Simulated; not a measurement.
## Electronic structure of GaH6NOSi in real space

The calculation's input:

```
crystal:
  periodic: [false, false, false]
  atoms:
    - { symbol: "N", position_ang: [-1.26214, 1.53163, -1.4088] }
    - { symbol: Ga, position_ang: [0.37122, 0.80497, -1.04237] }
    - { symbol: O, position_ang: [0.48086, -0.30024, 0.29544] }
    - { symbol: Si, position_ang: [0.55866, -1.33569, 1.55286] }
    - { symbol: H, position_ang: [-1.50156, 1.92353, -2.31046] }
    - { symbol: H, position_ang: [-2.08189, 1.08307, -1.01343] }
    - { symbol: H, position_ang: [1.69819, 1.12127, -1.72052] }
    - { symbol: H, position_ang: [-0.68674, -2.10905, 1.55752] }
    - { symbol: H, position_ang: [1.72375, -2.19447, 1.32554] }
    - { symbol: H, position_ang: [0.69964, -0.52501, 2.76422] }
basis:
  gaussian: { orbitals: def2-SVP }
hamiltonian:
  xc: r2scan
  dispersion: d4
relax:
  f_tol: 0.02
  max_steps: 50
output:
  orbitals: {}
```

Command:

```sh
dft run input.yaml --threads 2 --pin off --max-ram 3072MiB --backend cpu --events-out ev --progress --plain --runs-dir out
```

The fields are those of the relaxed geometry.

All numbers below come from RKS r2SCAN-D4/def2-SVP.

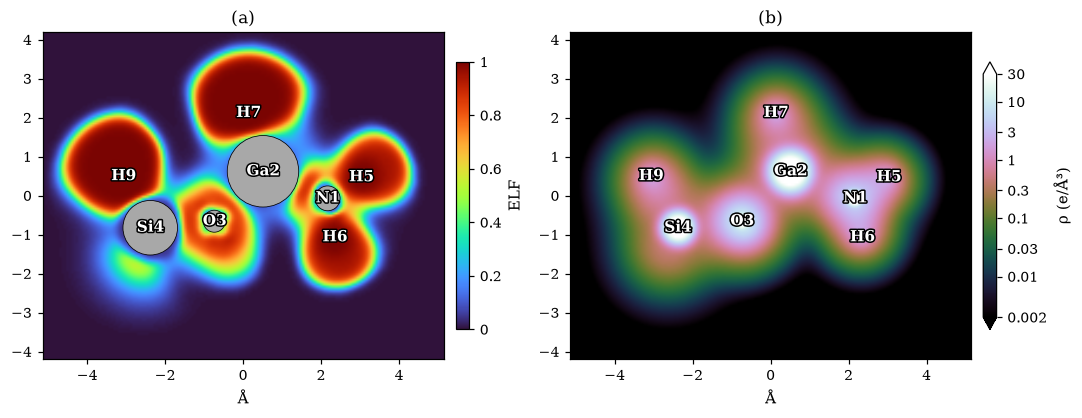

Figure 1. (a) electron localisation function; (b) electron density on the plane of atoms Ga2, N1 and H6. Grey discs cover the atomic cores in the ELF map.

**Read the bonding off the picture.**

The section cuts through N, Ga, O, Si and H sites.
Si–O (1.65 Å): ρ at the midpoint is about 1.1 e/Å³; the ELF peaks at about 0.85 between the atoms: a polar covalent bond.
Ga–O (1.79 Å): ρ at the midpoint is about 0.83 e/Å³; the ELF peaks at about 0.85 in the valence shell of O, 0.6 Å from its nucleus, and is about 0.20 at the midpoint.
Ga–N (1.80 Å): the density is about 0.94 e/Å³ at the midpoint; the ELF peaks at about 0.85 in the valence shell of N, 0.6 Å from its nucleus, and is about 0.30 at the midpoint.
N–H (1.01 Å): the density is about 2.8 e/Å³ at the midpoint; the ELF climbs to about 1 towards the hydrogen, as it does in any bond to H (a covalent bond by its length).
Si–H (1.50 Å): ρ at the midpoint is about 0.76 e/Å³; the ELF climbs to about 1 towards the hydrogen.
The ELF also peaks beside O3, away from the bonds: lone-pair regions.

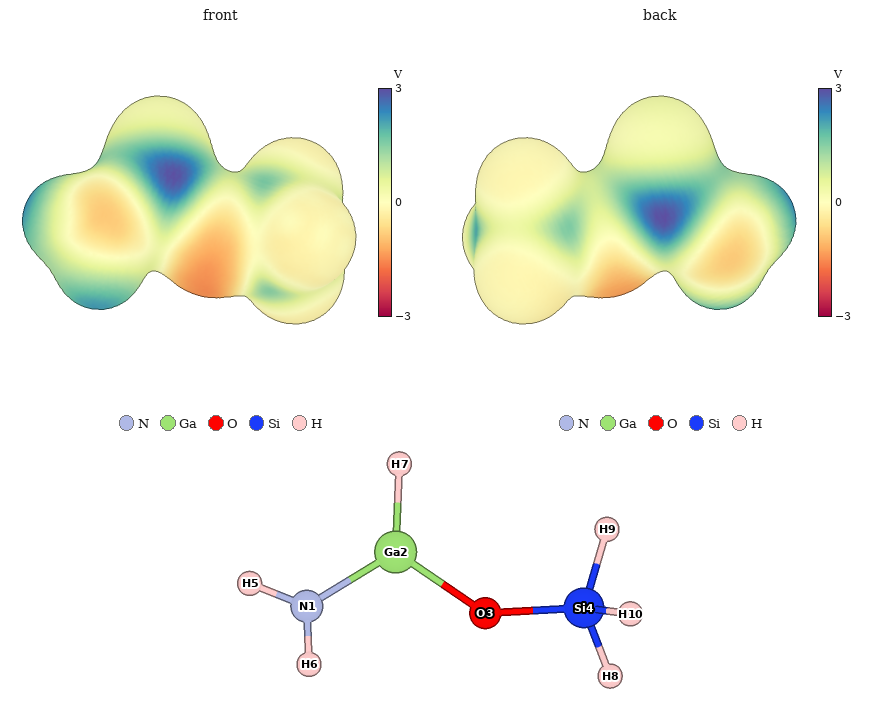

Figure 2. The electrostatic potential painted on the density surface at 0.004 e/bohr³, seen from the front and from behind; the colour scale runs from red (negative) to blue (positive). The bare structure is drawn below in the same view.

**Which sites attract a positive test charge, and which a negative one?**

A positive charge is drawn to the negative regions and a negative charge to the positive ones. The most negative region (about −1.4 V, or −32 kcal/mol for a unit charge) lies over O3, the most positive (about +2.9 V, or +67 kcal/mol for a unit charge) over Ga2. O3 is a likely acceptor of a hydrogen bond.

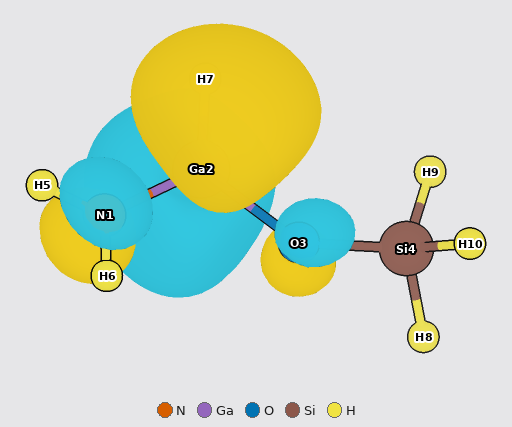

Figure 3. The LUMO at ±0.1 Å⁻³ᐟ² (yellow and cyan are the two phases), seen at a tilt.

**What is the character of this orbital?**

It lies mainly on Ga2 (about 70 %), N1 (about 10 %), O3 (about 5 %) and H7 (about 5 %). Its energy is −0.67 eV.

The r2SCAN-D4/def2-SVP relaxation behind this (10 atoms in its input) took 89 s of wall time on 2 threads of Arm Neoverse V1, with a peak memory of 0.17 GiB. The host was shared, and the program was a development build.
